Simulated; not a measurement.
**NdAu: single-point calculation (part 1 of 2)**

NdAu (Pm-3m, 2 atoms in the cell), computed with DFT r2SCAN, scalar-relativistic, plane waves, PAW.

The run did not end well. It belongs to a series of runs on one base structure; here: volume 26.032 Å³/atom. Figures and captions count atoms from 1; the log counts them from 0 in places.

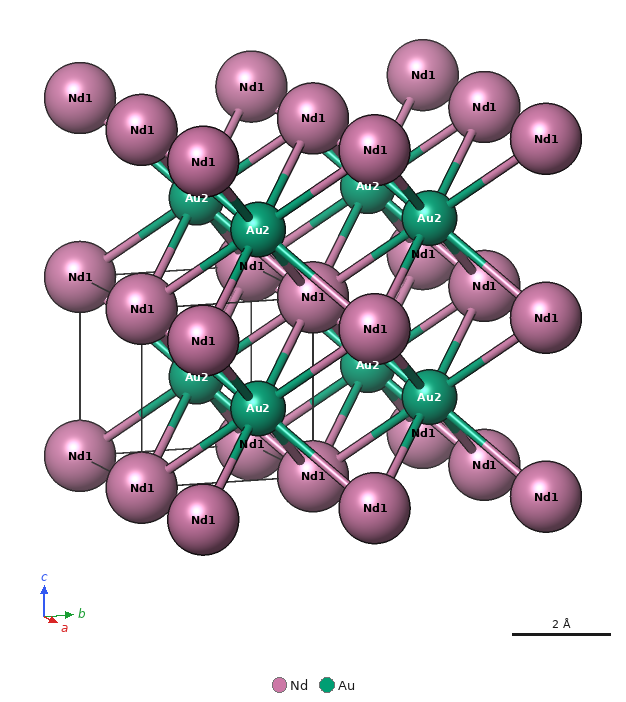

The input geometry (ball-and-stick view of the cell of the calculation, repeated 2 × 2 × 2, seen slightly off an axis; atoms are numbered from 1 in the order of the input). Near neighbours in the crystal (not all of them lie inside the picture): Nd has 8 Au at 3.23 Å; Au has 8 Nd at 3.23 Å.

## The input
```yaml
crystal:
  lattice:
    - [3.7340393965, 0.0, 0.0]
    - [0.0, 3.7340393965, 0.0]
    - [0.0, 0.0, 3.7340393965]
  atoms:
    - { symbol: Nd, position: [0.0, 0.0, 0.0], spin: 3.91 }
    - { symbol: Au, position: [0.5, 0.5, 0.5] }
basis:
  ecutwfc: 500
  ecutrho_ratio: 4
kpoints:
  mp_grid: { grid: [10, 10, 10] }
hamiltonian:
  xc: r2scan
scf:
  occupations: { method: gaussian, width: 0.05 }
  lower_state_search: light
output:
  forces: true
  stress: true
  eigenvalues: true
  populations: true
magnetization:
  spin_polarized: true
```

Run on 2 threads of Arm Neoverse V1, 24 GiB of memory available, shared host.

Command:
```bash
dft run input.yaml --threads 2 --pin off --max-ram 2662MiB --backend cpu --events-out ev --progress --plain --runs-dir out
```

## What the program printed
```
Nd: projections on atomic orbitals take those of the free atom [Kr 4d10] 4f4 5s2 5p6 5d0 6s2, of charge +0.00 (hamiltonian.pseudopotentials.projection_atoms); the dataset's partial waves leave at most 1.1e-3 of an orbital's norm unspanned inside its sphere
band count auto-derived: 25 (N_el = 33.0; filled up to band 17; 23 by the electrons, moments and atoms)
Engine: dft, aarch64-unknown-linux-gnu
Pseudopotentials: kind: paw
Pseudopotential: Nd, paw, valence charge 14, recommended cutoff 500 eV (meta_gga), Nd.paw
Pseudopotential: Au, paw, valence charge 19, recommended cutoff 500 eV (meta_gga), Au.paw
Functional definition: r2SCAN
  parameter k0 = 0.174
  parameter k1 = 0.065
  parameter a1 = 4.9479
  exchange = r2scan_x(k0 = k0, k1 = k1, a1 = a1)
  correlation = r2scan_c
Crystal: 2 atoms, lattice volume = 52.064 Å³
Basis set: ecut = 500 eV, 1357 PW (Γ), exchange–correlation on 120×120×120 points (64 copies of the dense FFT grid, shifted against one another)
Bands: 25, of which v1, the nominal top of the filled ones, is band 17 counted from 1 (16 counted from 0)
Symmetry: 48 space group operations
Space group: Pm-3m (ITA 221), of the structure as read, at distance tolerance 3.7e-5 Å
Magnetic group: BNS 221.92 (UNI 1594), of the structure as read, at distance tolerance 3.7e-5 Å
k-points: 56 of 1000
Non-local potential: Nd, projectors of the file, l = 0: 3, l = 1: 2, l = 2: 2, l = 3: 3
Non-local potential: Au, projectors of the file, l = 0: 3, l = 1: 2, l = 2: 2, l = 3: 1
PAW form: soft (Blöchl's): semilocal exchange-correlation on the pseudo side does not see the compensation charge
PAW frozen core: Nd, regenerated for the run's functional (the file was generated under x = pbe(κ = 0.804, μ = 0.2195149727645171), c = pbe(β = 0.06672455060314922))
PAW frozen core: Au, regenerated for the run's functional (the file was generated under x = pbe(κ = 0.804, μ = 0.2195149727645171), c = pbe(β = 0.06672455060314922))
PAW one-centre angular grid: Nd, 2702 points (default); XC on 224 Gauss nodes
PAW one-centre angular grid: Au, 590 points (default); XC on 160 Gauss nodes
Initial density: superposition of atomic densities (chi_scale 0.1, normalization cell, long waves kept (reshape's long-wave potential 0.00 eV rms))
Starting moments: Σ|m| = 3.91 μB on 1 of 2 sites
Initial wavefunctions: pseudopotential atomic-orbital guess
Functional: x = r2scan, c = r2scan; τ floored in thin density (d = 2e-4 eV/Å³)
```

Cost: the r2SCAN single point behind this (2 atoms in its input) was stopped at its time limit after 6 min of wall time on 2 threads of Arm Neoverse V1. The machine was shared, so the time is rough. The program was a development build.
